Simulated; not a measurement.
# Geometry relaxation, with input and output: ThSb2 (part 2 of 2)

The same run, continued: ThSb2 (P-3m1, 3 atoms in the cell); DFT LDA, scalar-relativistic, plane waves, PAW, no spin polarisation; cutoff 420 eV, 8×8×4 k-mesh, Gaussian smearing of 0.05 eV. The structure was built on a prototype by a generator; it need not be a known phase. It belongs to a series of runs on one base structure; here: volume × 1.040.

Geometry of the input (Å; fractional positions):
```
4.3357  0.0000  0.0000
-2.1679  3.7549  0.0000
0.0000  0.0000  9.3116
Th 0.0000  0.0000  0.0000
Sb 0.3333  0.6667  0.1994
Sb 0.6667  0.3333  0.8006
```

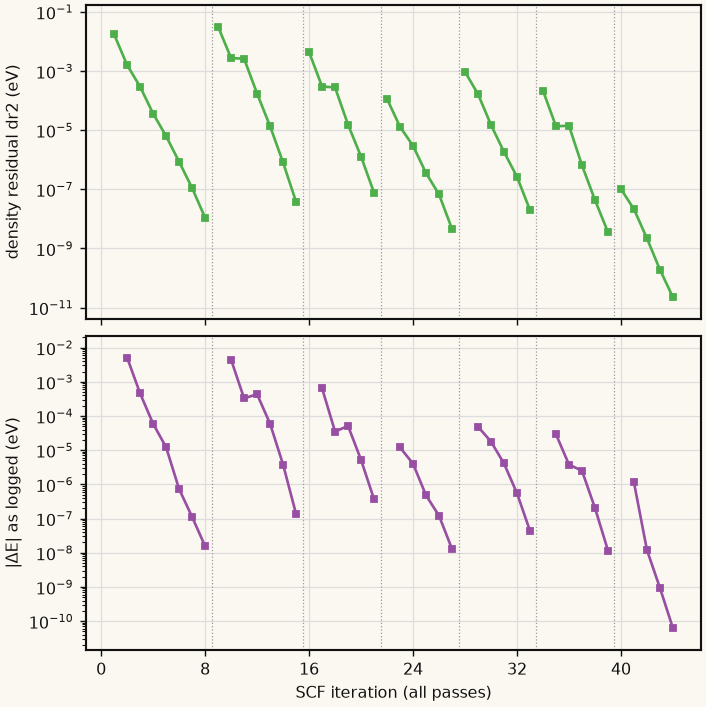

**Figure 1.** Convergence of the self-consistent field: density residual dr2 and size of the energy change against the SCF iteration. The dotted lines part the SCF passes of the relaxation: geometry steps, rejected trials and re-solves on a re-selected basis. The 7 passes take 5 to 8 iterations each, 44 in all.

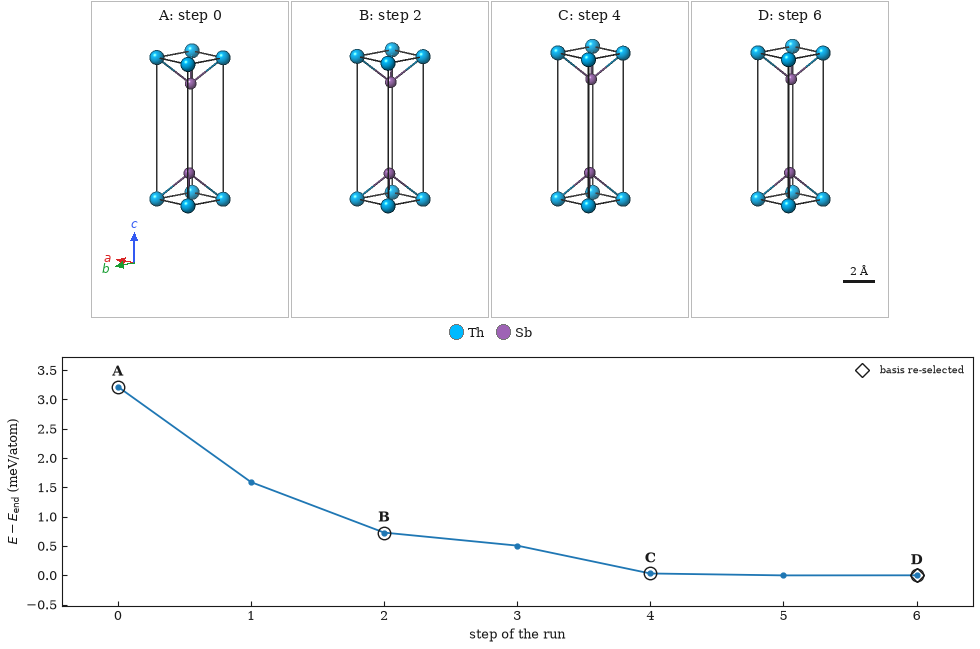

**Figure 2.** Frames of the relaxation (ball-and-stick view of the cell of the calculation, seen at an oblique angle) above the curves, on which the letters mark them (the first geometry is step 0 here and step 1 in the log).

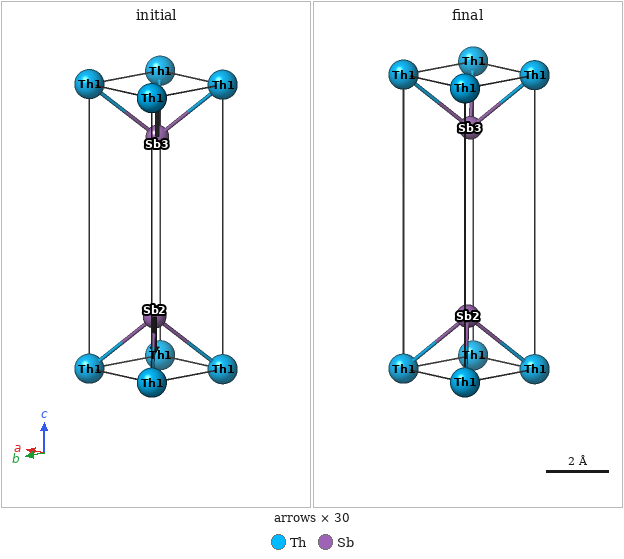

**Figure 3.** Before (left) and after (right) the relaxation, at one scale (ball-and-stick view of the cell of the calculation, seen at an oblique angle). The black arrows give the displacements (without the part carried along by the change of the cell), magnified 30 times. The largest moves relative to the cell, 0.042 Å, are those of Sb2 and Sb3. Th stays in place. The drawn cell changes at constant volume: a = b 4.336 → 4.265 Å (−1.6 %), c 9.312 → 9.622 Å (+3.3 %). Among the contacts that change: Th1–Sb2 3.117 → 3.096 Å. The space group stays P-3m1 (No. 164). Over 5 geometry steps the energy falls by 3.2 meV per atom. Largest force component: 0.17 eV/Å at the start, 0.0013 eV/Å at the end. The pressure goes from −1.02 to −0.16 GPa. A last SCF at the same geometry on a re-selected plane-wave basis shifts the energy by +0.0 meV per atom. (Atoms are counted from 1 in the order of the input.)

```
basis re-selected at this cell: Δ(F+E_penalty+E_count) = +4.065e-6 eV, ΔP = +0.000 GPa vs the last step (what re-selecting the basis moved, of the pressure what is left beyond the Pulay correction that the steps carried, after the strain that the cell walked since its last selection, with what the two solves' SCF thresholds leave and, on support functions, any second-order correction that the steps lacked; it is no measure of the basis error at this ecutwfc). The dense FFT grid was sized anew with the basis: this SCF ran on 30×30×72 points, the steps before it on 30×30×64, so part of this shift can come from that change (see relax.cell in the input reference). This SCF's stress stands 5.88e-4 GPa from its target on what of the cell is left free (relax.cell.stress_tol is 1.00e-1 GPa) and its largest allowed force component is 1.28e-3 eV/Å (relax.f_tol is 1.00e-2 eV/Å): within both
SCF converged after 5 iterations
Free energy (F): -25543.409222 eV
Harris-Foulkes:  -25543.409222 eV  (|F-HF|=1.46e-11)
Internal energy: -25543.402958 eV  (E = F + TS)
E sigma→0 (E₀):  -25543.406090 eV
Entropy (-TS):   -0.006263 eV (-2.088 meV/atom)
Fermi energy:    4.538130 eV
--- Per-component energies (eV) ---
  E_band       = -591.811003
  E_kinetic    = 641.494791
  E_local      = -6391.328542  (includes V_loc(G=0)·N_el)
  E_nonlocal   = 894.071693
  E_hartree    = 2837.637135
  E_xc         = -660.411873
  E_vxc        = -371.428706  (∫ρ·V_xc dr)
  E_paw        = -20543.373844  (= ΣΔE_a)
  E_vpaw       = -1039.894711  (= ΣTr[D̂ρ^β])
  E_aug_tail   = -0.000005  (compensation charges beyond the density's cutoff)
  E_ewald      = -2322.850839
  E_core_change = 1.358526  (= ΣΔE_core)
  E_smearing   = -0.006263  (= −TS)
  E_closure    = 0.000000  (closes the sum)
  Σ components = -25543.409222   (vs F -25543.409222, Δ=0.00e0)
--- Forces (eV/Å), atoms counted from 1 ---
  atom   1  Th     0.00000000     0.00000000     0.00000000
  atom   2  Sb     0.00000000    -0.00000000     0.00128379
  atom   3  Sb    -0.00000000     0.00000000    -0.00128379
  max |Σ_I F_I| component: 4.34e-19 eV/Å
--- Stress (GPa, compression-positive) ---
       -0.156270      -0.000000      -0.000000
       -0.000000      -0.156270       0.000000
        0.000000       0.000000      -0.155387
  P = ⅓ Tr σ = -0.1560 GPa (-1.560 kbar)
--- Band table (eV; the first three rows and the last of 35) ---
  k-point 0: bands = ["-34.7884", "-23.2798", "-23.2798", "-23.2770", "-23.2770", "-23.2583", "-23.2575", "-23.2488", "-23.2488", "-23.2481", "-23.2481", "-12.8573", "-12.4288", "-12.4288", "-4.5643", "-3.3322", "1.8635", "3.6616", "3.6616", "4.1449", "5.1216", "5.1216", "6.5213", "6.7400", "6.7493", "6.7493"]
  k-point 1: bands = ["-34.7884", "-23.2798", "-23.2798", "-23.2770", "-23.2770", "-23.2583", "-23.2575", "-23.2488", "-23.2488", "-23.2481", "-23.2481", "-12.8573", "-12.4288", "-12.4288", "-4.5618", "-3.3374", "1.8999", "3.6618", "3.6618", "4.0508", "5.1209", "5.1209", "6.4996", "6.7491", "6.7491", "6.8988"]
  k-point 2: bands = ["-34.7884", "-23.2798", "-23.2798", "-23.2770", "-23.2770", "-23.2583", "-23.2575", "-23.2488", "-23.2488", "-23.2481", "-23.2481", "-12.8574", "-12.4288", "-12.4288", "-4.5593", "-3.3426", "1.9384", "3.6621", "3.6621", "3.9588", "5.1203", "5.1203", "6.4896", "6.7488", "6.7488", "7.0579"]
  k-point 34: bands = ["-34.7710", "-23.2811", "-23.2796", "-23.2780", "-23.2721", "-23.2551", "-23.2550", "-23.2471", "-23.2468", "-23.2455", "-23.2452", "-12.8689", "-12.7176", "-12.6619", "-3.4633", "-3.1829", "2.1795", "2.7794", "3.1884", "3.7233", "3.9791", "4.4646", "6.2670", "6.5548", "6.5990", "7.0264"]
--- Relaxed structure (6 steps of the walk, 6 accepted, 1 SCFs on fresh bases) ---
  F+E_penalty+E_count = -25543.40922176 eV   max|allowed force component| = 1.284e-3 eV/Å   (the final SCF, on the basis selected at the relaxed cell)
  cell:  # Å, volume = 151.5934 Å³
    - [4.265326658355974, -1.7959194161762643e-32, 9.176496100360786e-18]
    - [-2.132663329177987, 3.6938812415752635, -4.588248050180397e-18]
    - [1.9707751993559374e-17, -1.0090011606121742e-32, 9.621547935766356]
  atoms:
    - { symbol: Th, position: [2.0601939686049327e-34, 9.971151822801107e-35, 1.8546030753437107e-68] }
    - { symbol: Sb, position: [0.33333333333333326, 0.6666666666666665, 0.1949850543122302] }
    - { symbol: Sb, position: [0.6666666666666666, 0.33333333333333326, 0.8050149456877698] }
```

Trajectory as extended XYZ (Å, eV, eV/Å), 7 frames, from step=1 to step=7:
```
3
Lattice="4.3357 0.0000 0.0000 -2.1679 3.7549 0.0000 0.0000 0.0000 9.3116" Properties=species:S:1:pos:R:3:forces:R:3 step=1 energy=-25543.39957 pressure_GPa=-1.02
Th    0.0000    0.0000    0.0000    0.0000   0.0000   0.0000
Sb    0.0000    2.5032    1.8567    0.0000   0.0000  -0.1685
Sb    2.1679    1.2516    7.4549    0.0000   0.0000   0.1685
3
Lattice="4.3202 0.0000 0.0000 -2.1601 3.7414 0.0000 0.0000 0.0000 9.3785" Properties=species:S:1:pos:R:3:forces:R:3 step=2 energy=-25543.40445 pressure_GPa=0.09
Th    0.0000    0.0000    0.0000    0.0000   0.0000   0.0000
Sb    0.0000    2.4943    1.8119    0.0000   0.0000   0.1104
Sb    2.1601    1.2471    7.5665    0.0000   0.0000  -0.1104
3
Lattice="4.3182 0.0000 0.0000 -2.1591 3.7397 0.0000 0.0000 0.0000 9.3874" Properties=species:S:1:pos:R:3:forces:R:3 step=3 energy=-25543.40704 pressure_GPa=-0.30
Th    0.0000    0.0000    0.0000    0.0000   0.0000   0.0000
Sb    0.0000    2.4931    1.8342    0.0000   0.0000   0.0073
Sb    2.1591    1.2466    7.5532    0.0000   0.0000  -0.0073
3
Lattice="4.3092 0.0000 0.0000 -2.1546 3.7319 0.0000 0.0000 0.0000 9.4268" Properties=species:S:1:pos:R:3:forces:R:3 step=4 energy=-25543.40770 pressure_GPa=-0.32
Th    0.0000    0.0000    0.0000    0.0000   0.0000   0.0000
Sb    0.0000    2.4879    1.8437    0.0000   0.0000  -0.0047
Sb    2.1546    1.2439    7.5831    0.0000   0.0000   0.0047
3
Lattice="4.2663 0.0000 0.0000 -2.1331 3.6947 0.0000 0.0000 0.0000 9.6173" Properties=species:S:1:pos:R:3:forces:R:3 step=5 energy=-25543.40913 pressure_GPa=-0.25
Th    0.0000    0.0000    0.0000    0.0000   0.0000   0.0000
Sb    0.0000    2.4631    1.8799    0.0000   0.0000  -0.0226
Sb    2.1331    1.2316    7.7374    0.0000   0.0000   0.0226
3
Lattice="4.2653 0.0000 0.0000 -2.1327 3.6939 0.0000 0.0000 0.0000 9.6215" Properties=species:S:1:pos:R:3:forces:R:3 step=6 energy=-25543.40923 pressure_GPa=-0.16
Th    0.0000    0.0000    0.0000    0.0000   0.0000   0.0000
Sb    0.0000    2.4626    1.8761    0.0000   0.0000   0.0013
Sb    2.1327    1.2313    7.7455    0.0000   0.0000  -0.0013
3
Lattice="4.2653 0.0000 0.0000 -2.1327 3.6939 0.0000 0.0000 0.0000 9.6215" Properties=species:S:1:pos:R:3:forces:R:3 step=7 energy=-25543.40922 pressure_GPa=-0.16
Th    0.0000    0.0000    0.0000    0.0000   0.0000   0.0000
Sb    0.0000    2.4626    1.8761    0.0000   0.0000   0.0013
Sb    2.1327    1.2313    7.7455    0.0000   0.0000  -0.0013
```

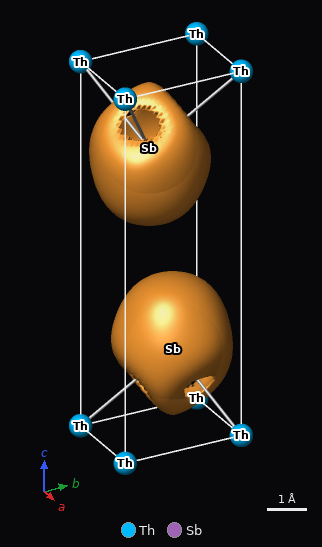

**Figure 4.** Isosurface of the ELF at 0.55 (orange), seen slightly off an axis. Core shells and regions of very low density are left out. Sticks mark near contacts. The outline is the cell set on symmetry axes. Profiles from the grid: Th–Sb (3.10 Å): the ELF is about 0.40 at the midpoint (no shared electron pair). In a PAW calculation such maps are meaningful between the atoms, not at the nuclei.

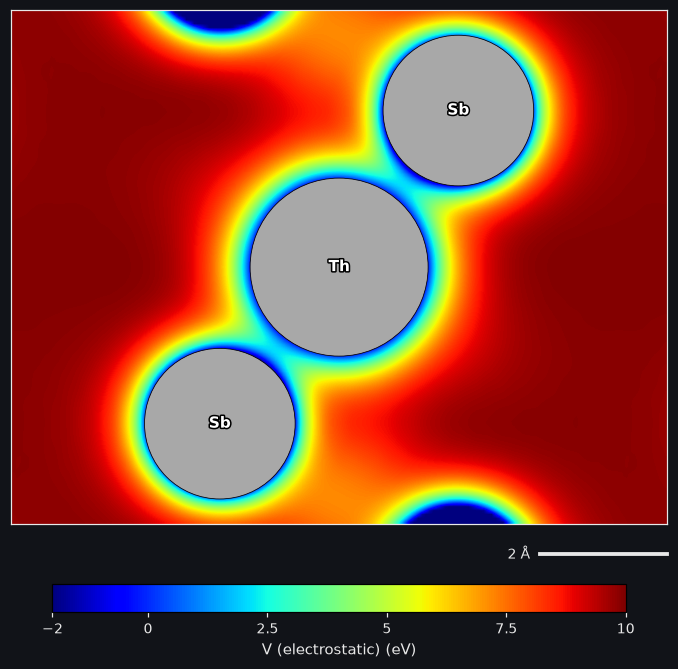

**Figure 5.** Electrostatic potential energy of an electron on the (110) plane of the conventional cell. Grey discs, where drawn, cover atomic cores. The plane passes through Th and Sb nuclei. Outside the cores the potential energy rises away from the atoms and is highest about 3.2 Å from the nearest atoms; outside the discs it spans about 11 eV, and its zero is arbitrary.

Key numbers:

| quantity | value |
| --- | --- |
| outcome | converged |
| space group (tolerance 0.01 Å) | P-3m1 (164) |
| electrons treated | 42 |
| free energy | −25543.4092 eV |
| Fermi energy | 4.538 eV |
| gap on the k-point mesh | none (metallic) |
| pressure | −0.16 GPa |
| final volume | 151.59 Å³ |
| largest force (length of the vector) at the end | 0.001 eV/Å |
| final cell | a = 4.265 Å, b = 4.265 Å, c = 9.622 Å, α = 90.00°, β = 90.00°, γ = 120.00° |
| wall time | 40 s (CPU time 2.5 min) |
| peak memory | 0.6 GiB |

Remarks:

Spin–orbit coupling is left out, which matters for Th.
